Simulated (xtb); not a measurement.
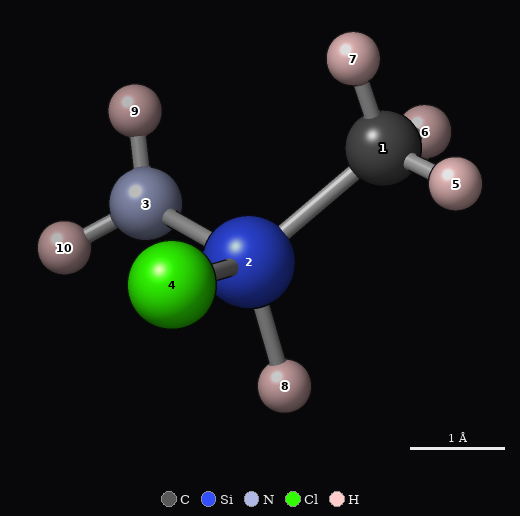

**Figure 1.** The structure (ball-and-stick view, seen at a tilt; atoms are numbered from 1 in the order of the input).

Frequency calculation, with input and output: CH6ClNSi (part 1 of 2)

System: CH6ClNSi.
Method: GFN2-xTB (xtb 6.7.1 later snapshot).

The geometry was optimised with GFN2-xTB.

The program's output:
```
* xtb version 6.7.1
   ID    Z sym.   atoms
    1    6 C      1
    2   14 Si     2
    3    7 N      3
    4   17 Cl     4
    5    1 H      5-10

           -------------------------------------------------
          |                Calculation Setup                |
           -------------------------------------------------

          program call               : xtb input.xyz --chrg 0 --ptb --raman --hess --parallel 1
          coordinate file            : input.xyz
          omp threads                :                     1

           -------------------------------------------------
          |                 G F N 2 - x T B                 |
           -------------------------------------------------

      * Hamiltonian:
        H0-scaling (s, p, d)           1.850000    2.230000    2.230000
        zeta-weighting                 0.500000
      * Dispersion:
        s8                             2.700000
        a1                             0.520000
        a2                             5.000000
        s9                             5.000000
      * Repulsion:
        kExp                           1.500000    1.000000
        rExp                           1.000000
      * Coulomb:
        alpha                          2.000000
        third order                    shell-resolved
        anisotropic                    true
        a3                             3.000000
        a5                             4.000000
        cn-shift                       1.200000
        cn-exp                         4.000000
        max-rad                        5.000000

          ...................................................
          :                      SETUP                      :
          :.................................................:
          :  # basis functions                  34          :
          :  # atomic orbitals                  32          :
          :  # shells                           16          :
          :  # electrons                        26          :
          :  max. iterations                   250          :
          :  Hamiltonian                  GFN2-xTB          :
          :  restarted?                      false          :
          :  GBSA solvation                  false          :
          :  PC potential                    false          :
          :  electronic temp.          300.0000000     K    :
          :  accuracy                    1.0000000          :
          :  -> integral cutoff          0.2500000E+02      :
          :  -> integral neglect         0.1000000E-07      :
          :  -> SCF convergence          0.1000000E-05 Eh   :
          :  -> wf. convergence          0.1000000E-03 e    :
          :  Broyden damping             0.4000000          :
          :  net charge                          0          :
          :  unpaired electrons                  0          :
          ...................................................

 iter      E             dE          RMSdq      gap      omega  full diag
   1    -14.5274030 -0.145274E+02  0.531E+00    6.16       0.0  T
   2    -14.5859444 -0.585413E-01  0.223E+00    6.02       1.0  T
   3    -14.5874471 -0.150277E-02  0.169E+00    6.77       1.0  T
   4    -14.5927558 -0.530863E-02  0.792E-01    6.43       1.0  T
   5    -14.5927547  0.111475E-05  0.407E-01    6.53       1.0  T
   6    -14.5930160 -0.261389E-03  0.118E-01    6.47       1.0  T
   7    -14.5930141  0.195101E-05  0.756E-02    6.47       1.0  T
   8    -14.5930301 -0.160394E-04  0.365E-02    6.46       1.0  T
   9    -14.5930335 -0.340217E-05  0.225E-02    6.46       1.4  T
  10    -14.5930352 -0.168762E-05  0.727E-03    6.46       4.4  T
  11    -14.5930353 -0.127703E-06  0.238E-03    6.46      13.3  T
  12    -14.5930354 -0.761640E-08  0.128E-03    6.46      24.6  T
  13    -14.5930354 -0.375397E-08  0.868E-04    6.46      36.4  T
  14    -14.5930354 -0.905574E-09  0.336E-04    6.46      94.2  T

   *** convergence criteria satisfied after 14 iterations ***

         #    Occupation            Energy/Eh            Energy/eV
      -------------------------------------------------------------
         1        2.0000           -1.0403298             -28.3088
       ...           ...                  ...                  ...
         7        2.0000           -0.4736646             -12.8891
         8        2.0000           -0.4630679             -12.6007
         9        2.0000           -0.4447148             -12.1013
        10        2.0000           -0.4323561             -11.7650
        11        2.0000           -0.4197637             -11.4224
        12        2.0000           -0.4071473             -11.0790
        13        2.0000           -0.3970839             -10.8052 (HOMO)
        14                         -0.1595594              -4.3418 (LUMO)
        15                         -0.1537801              -4.1846
        16                         -0.1321894              -3.5971
        17                         -0.0203103              -0.5527
        18                         -0.0110321              -0.3002
       ...                                ...                  ...
        32                          0.7648691              20.8131
      -------------------------------------------------------------
                  HL-Gap            0.2375245 Eh            6.4634 eV
             Fermi-level           -0.2783217 Eh           -7.5735 eV

 SCC (total)                   0 d,  0 h,  0 min,  0.005 sec
 SCC setup                      ...        0 min,  0.000 sec (  1.334%)
 Dispersion                     ...        0 min,  0.000 sec (  0.647%)
 classical contributions        ...        0 min,  0.000 sec (  0.138%)
 integral evaluation            ...        0 min,  0.001 sec ( 12.443%)
 iterations                     ...        0 min,  0.003 sec ( 61.510%)
 molecular gradient             ...        0 min,  0.001 sec ( 22.644%)
 printout                       ...        0 min,  0.000 sec (  1.069%)

         :::::::::::::::::::::::::::::::::::::::::::::::::::::
         ::                     SUMMARY                     ::
         :::::::::::::::::::::::::::::::::::::::::::::::::::::
         :: total energy             -14.457433616846 Eh    ::
         :: gradient norm              0.000092132460 Eh/a0 ::
         :: HOMO-LUMO gap              6.463371773802 eV    ::
         ::.................................................::
         :: SCC energy               -14.593028045945 Eh    ::
         :: -> isotropic ES            0.033970438307 Eh    ::
         :: -> anisotropic ES          0.003689833746 Eh    ::
         :: -> anisotropic XC          0.004326559311 Eh    ::
         :: -> dispersion             -0.005810490383 Eh    ::
         :: repulsion energy           0.135594429099 Eh    ::
         :: add. restraining           0.000000000000 Eh    ::
         :: total charge               0.000000000000 e     ::
         :::::::::::::::::::::::::::::::::::::::::::::::::::::

           -------------------------------------------------
          |                Numerical Hessian                |
           -------------------------------------------------
step length          :   0.00500
SCC accuracy         :   0.30000
Hessian scale factor :   1.00000
frozen atoms in %    :   0.00000    0
RMS gradient         :   0.00009
estimated CPU  time      0.00 min
Hessian matrix computed using GFN2-xTB.

           -------------------------------------------------
          |                      P T B                      |
           -------------------------------------------------

                              @@@ @

Calculating vibrational intensities using PTB ...
estimated CPU  time      0.02 min
... done.

writing file <hessian>, containing the non-mass-weighted Hessian matrix in atomic units (Eₕ/Bohr²).

 projected vibrational frequencies (cm⁻¹)
eigval :       -0.00    -0.00    -0.00     0.00     0.00     0.00
eigval :      102.32   126.65   174.57   189.42   234.91   429.06
eigval :      473.72   615.43   672.82   734.72   809.37   833.33
eigval :      837.29   923.16  1378.69  1481.98  1487.09  1514.31
eigval :     2277.63  3032.00  3049.04  3057.67  3480.14  3514.55
           -------------------------------------------------
          |                Property Printout                |
           -------------------------------------------------

    * Orbital Energies and Occupations

         #    Occupation            Energy/Eh            Energy/eV
      -------------------------------------------------------------
         1        2.0000           -1.0403293             -28.3088
         2        2.0000           -0.7218060             -19.6413
         3        2.0000           -0.5914517             -16.0942
         4        2.0000           -0.5649931             -15.3742
         5        2.0000           -0.5231648             -14.2360
         6        2.0000           -0.4784066             -13.0181
         7        2.0000           -0.4736647             -12.8891
         8        2.0000           -0.4630682             -12.6007
         9        2.0000           -0.4447159             -12.1013
        10        2.0000           -0.4323569             -11.7650
        11        2.0000           -0.4197636             -11.4224
        12        2.0000           -0.4071479             -11.0791
        13        2.0000           -0.3970838             -10.8052 (HOMO)
        14                         -0.1595635              -4.3419 (LUMO)
        15                         -0.1537841              -4.1847
        16                         -0.1321935              -3.5972
        17                         -0.0203123              -0.5527
        18                         -0.0110344              -0.3003
        19                          0.0075342               0.2050
        20                          0.0397130               1.0806
        21                          0.0399729               1.0877
        22                          0.0525345               1.4295
        23                          0.0609444               1.6584
        24                          0.0840298               2.2866
       ...                                ...                  ...
        32                          0.7648659              20.8131
      -------------------------------------------------------------
                  HL-Gap            0.2375203 Eh            6.4633 eV
             Fermi-level           -0.2783236 Eh           -7.5736 eV

     #   Z          covCN         q      C6AA      α(0)
     1   6          3.651    -0.198    24.777     7.149
     2  14          3.420     0.523   104.558    20.042
     3   7          2.541    -0.401    30.441     8.194
     4  17          0.803    -0.289   108.282    15.918
     5   1          0.925     0.031     2.572     2.508
     6   1          0.925     0.031     2.578     2.511
     7   1          0.925     0.039     2.459     2.452
     8   1          0.919    -0.061     4.361     3.266
     9   1          0.861     0.167     1.291     1.780
    10   1          0.861     0.159     1.341     1.814

 Mol. C6AA /au·bohr⁶  :       1600.050842
 Mol. C8AA /au·bohr⁸  :      55797.744855
 Mol. α(0) /au        :         65.634660

Wiberg/Mayer (AO) data.
largest (>0.10) Wiberg bond orders for each atom

 ---------------------------------------------------------------------------
     #   Z sym  total        # sym  WBO       # sym  WBO       # sym  WBO
 ---------------------------------------------------------------------------
     1   6      3.984 --     6      0.995     5      0.992     7      0.985
                             2      0.895
     2  14      3.965 --     3      1.152     4      1.010     1      0.895
                             8      0.874
     3   7      3.205 --     2      1.152    10      0.964     9      0.959
     4  17      1.147 --     2      1.010
     5   1      0.999 --     1      0.992
     6   1      0.999 --     1      0.995
     7   1      0.998 --     1      0.985
     8   1      0.996 --     2      0.874
     9   1      0.972 --     3      0.959
    10   1      0.975 --     3      0.964
```

The xtb run behind this (10 atoms in its input) needed 1.6 s of wall time on one thread of Arm Neoverse V2. Command: `xtb input.xyz --chrg 0 --ptb --raman --hess --parallel 1 | tee run.log`. The host was shared, so the time is rough.
